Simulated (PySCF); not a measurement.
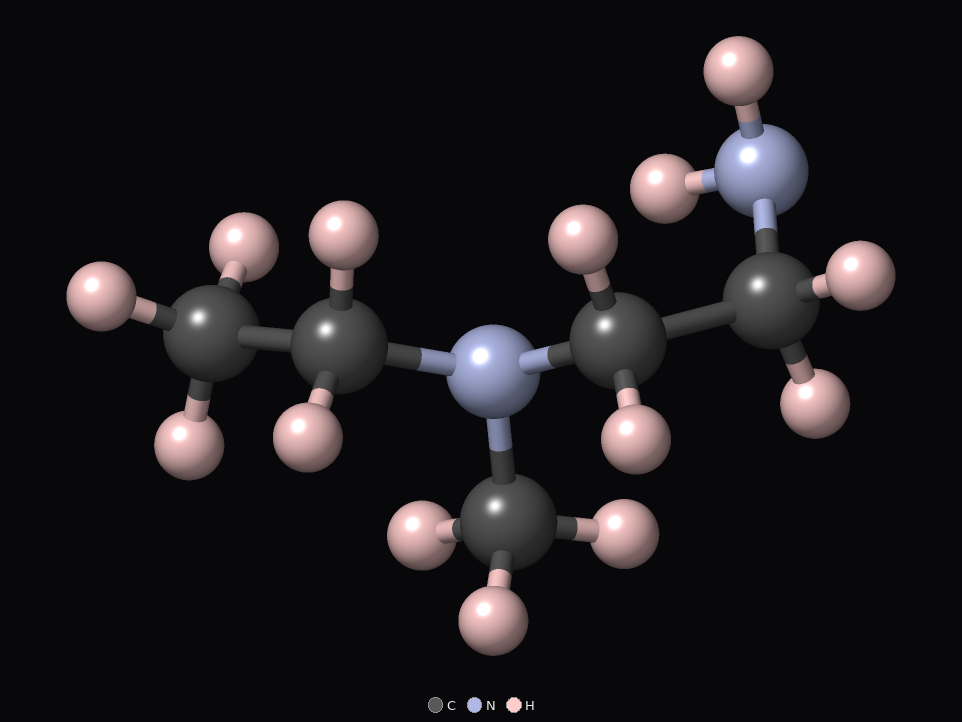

Source: calculation with PySCF.

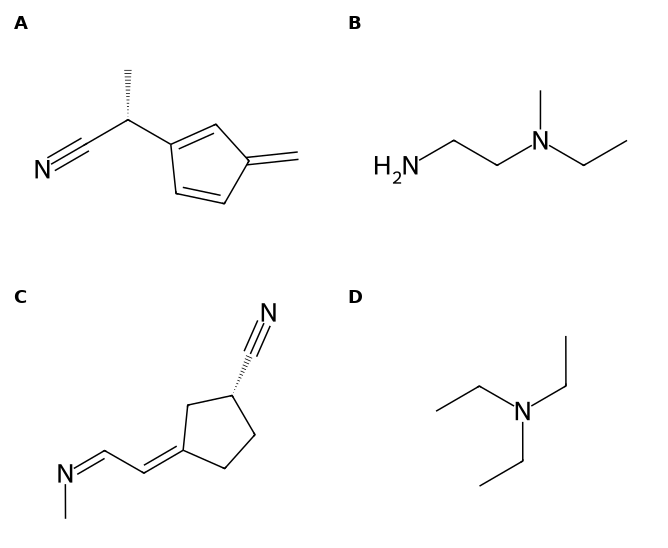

Question: Which structural formula matches the 3D model?

Answer: B, `CCN(C)CCN`.

Timing: 4 timed runs behind this (inputs of 19 to 23 atoms) took 2.1 to 13 min of wall time each, on one thread (processor not recorded).
